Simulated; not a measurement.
A series of calculations on C3H7N

Part 1: Relaxation

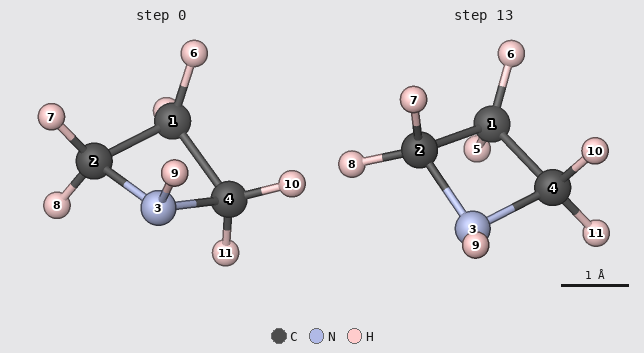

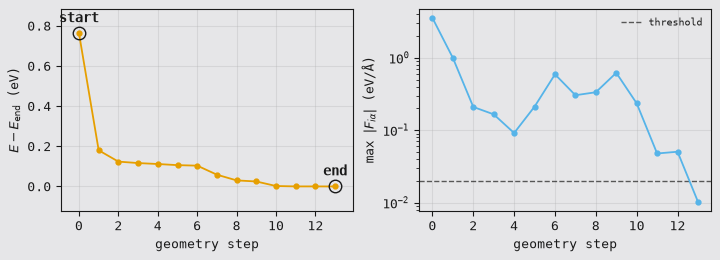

First and last geometry of a relaxation of C₃H₇N, with the history of the run. The picture is a ball-and-stick view, seen from a free direction.

The run was meant to prepare an end point of a later path (hydrogen shift) calculation, from a guessed geometry; whether the relaxed structure still is that end point isn't judged here.

Level of theory: RKS PBE/def2-SVP. Set-up: no spin polarisation; force threshold 0.02 eV/Å; at most 50 steps.

What do the curves and the structures tell?

Answer. It converged. H9 moves most after the best rigid fit: 1.17 Å. Largest moves by element: H 1.17 Å, N 0.49 Å, C 0.23 Å. Among the contacts that change: C4–H10 1.030 → 1.119 Å, N3–H9 1.083 → 1.027 Å, C1–C2 1.498 → 1.549 Å, C2–H8 1.062 → 1.113 Å. Among the angles between lasting bonds that change: C1–C4–H11 108.8° → 117.9°, H10–C4–H11 114.7° → 107.9°, C1–C2–H7 117.3° → 111.5°. The energy falls by 0.763 eV in 13 geometry steps. The largest force component goes from 3.5 to 0.01 eV/Å. The run took 26 s on 2 threads of Intel(R) Xeon(R) Platinum 8259CL CPU @ 2.50GHz (Skylake/Cascade Lake), with other jobs on the host, peak memory 0.19 GiB.

Part 2: Relaxation

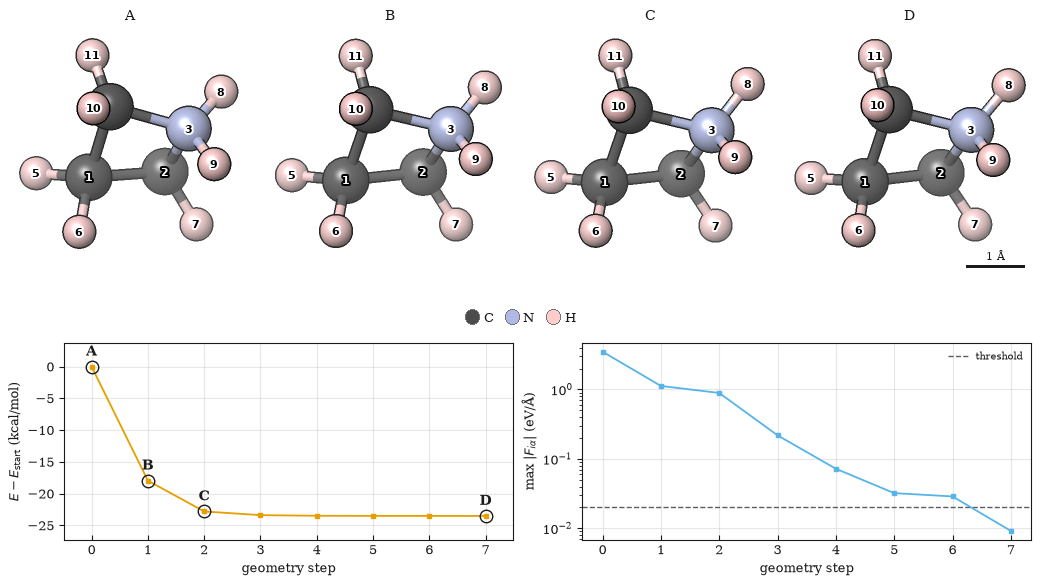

Frames of a relaxation of C3H7N, marked on the history of the run. Style: ball-and-stick. Shown at a tilt.

The run was meant to prepare an end point of a later path (hydrogen shift) calculation, from a guessed geometry; whether the relaxed structure still is that end point isn't judged here.

Computed with RKS PBE/def2-SVP. Settings: no spin polarisation; force threshold 0.02 eV/Å; at most 50 steps.

### Describe the path.

After 7 geometry steps the energy has fallen by 23.5 kcal/mol. The largest force component goes from 3.5 to 0.0092 eV/Å. The largest move after the best rigid fit is that of an H atom, 0.40 Å. By element the largest moves are H 0.40 Å, C 0.12 Å, N 0.07 Å. Near-neighbour distances that change, for instance: C–H 1.030 → 1.112 Å, C–N 1.455 → 1.524 Å, C–N 1.474 → 1.511 Å, C–H 1.146 → 1.111 Å. Among the angles between lasting bonds that change: C–N–H 91.8° → 117.8°, H–N–H 121.7° → 105.8°, C–N–H 113.0° → 120.8°. The run took 13 s on 2 threads of Intel(R) Xeon(R) Platinum 8259CL CPU @ 2.50GHz (Skylake/Cascade Lake), with other jobs on the host, peak memory 0.18 GiB. From step 0 to 1: an H atom moves most (0.16 Å), energy −17.9 kcal/mol. From step 1 to 2: an H atom moves most (0.19 Å), energy −4.85 kcal/mol. From step 2 to 7: an H atom moves most (0.07 Å), energy −0.71 kcal/mol.

```tsv
step	E − E(0), kcal/mol	largest force component, eV/Å
0	0.00	3.5027
1	-17.94	1.1254
2	-22.79	0.8913
3	-23.37	0.2186
4	-23.47	0.0721
5	-23.49	0.0321
6	-23.50	0.0288
7	-23.50	0.0092
```

Part 3: Path

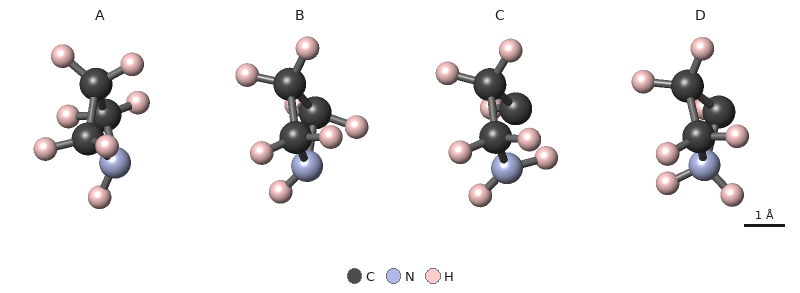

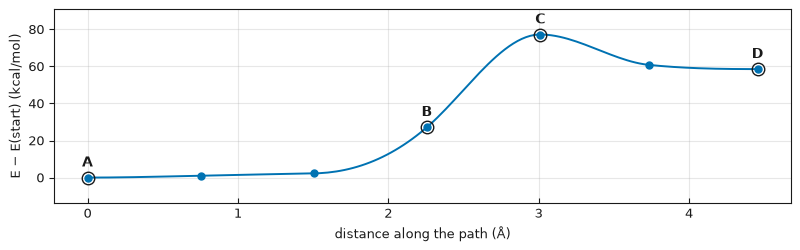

A nudged-elastic-band calculation for C3H7N. Images are numbered from 0 (start) to 6 (end). Frames A to D are images 0, 3, 4, 6. A ball-and-stick model, seen from a free direction.

Method: RKS PBE/def2-SVP. Run with 5 movable images; climbing image; force threshold 0.05 eV/Å; iteration limit 60; starting path through a guess of the saddle point.

**What happens along the path, and what is the barrier?**

A hydrogen atom shifts from one atom to another. Breaking: C–H (1.11 → 2.20 Å). Forming: H–N (2.19 → 1.03 Å). The highest point, image 4, lies 77.2 kcal/mol above the start and 18.7 kcal/mol above the end; the end is at +58.5 kcal/mol relative to the start. The band converged in 9 iterations. The largest component of the band force went from 7.2 to 0.024 eV/Å. The climbing image converged on the top of the path. Its vibrational analysis gives one imaginary mode (1231i cm⁻¹), as a transition state must have.
